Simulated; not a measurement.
Below: the Eliashberg function α²F against phonon energy of NbInAu in the AlB2 type, space group P-6m2.

Method: DFT PBE, scalar-relativistic, plane waves, PAW; PAW set soft_1. Run with cutoff 420 eV, 4×4×6 k-mesh, Methfessel-Paxton occupations, smearing width 0.2 eV, 8×8×8 scattering mesh, electron occupations off, 2×2×2 q-mesh, PAW set soft 1. The resistivity is not converged: the component that moves most changes by 38 % between the two finest meshes at 300 K. No spin–orbit coupling, which matters for Au. The structure is a hand-built model.

The structure was built from a prototype and need not be the compound's stable phase.

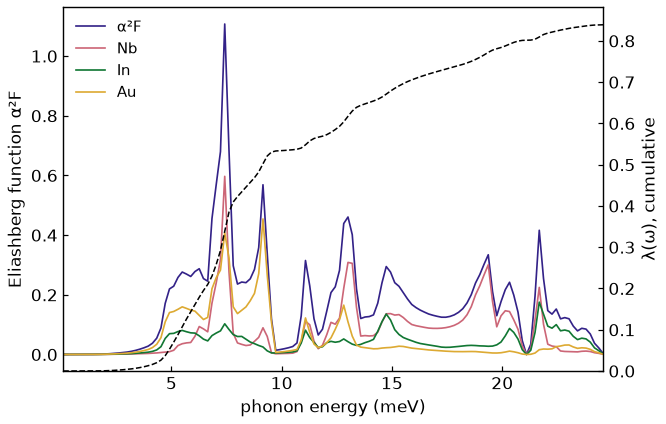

Eliashberg function α²F against phonon energy. The dashed line is the running λ.

**Question.** Describe the result.

λ = 2∫α²F(ω)/ω dω weights soft modes most: the lower half of the spectrum holds 48 % of the area but 68 % of λ. The coupling constant from the curve is λ = 0.84; modes below 8.00 meV give half. The most distinct maxima of the Eliashberg function α²F (α²F) lie at 7.42, 9.15, 13.01, 19.37 and 21.68 meV, the highest at 7.42 meV.

Measured cost: 79 s on 4 threads of Arm Neoverse V1, shared host (DFPT phonons and electron-phonon coupling, PBE, NbInAu, 3 atoms, k-mesh 4×4×6, cutoff 420 eV, q-mesh 2×2×2, dense mesh 8×8×8).

[Hosts, paths, dates, database ids (printed as entryN), source tags and the programs' standing remarks are cut or masked in the printed files.]
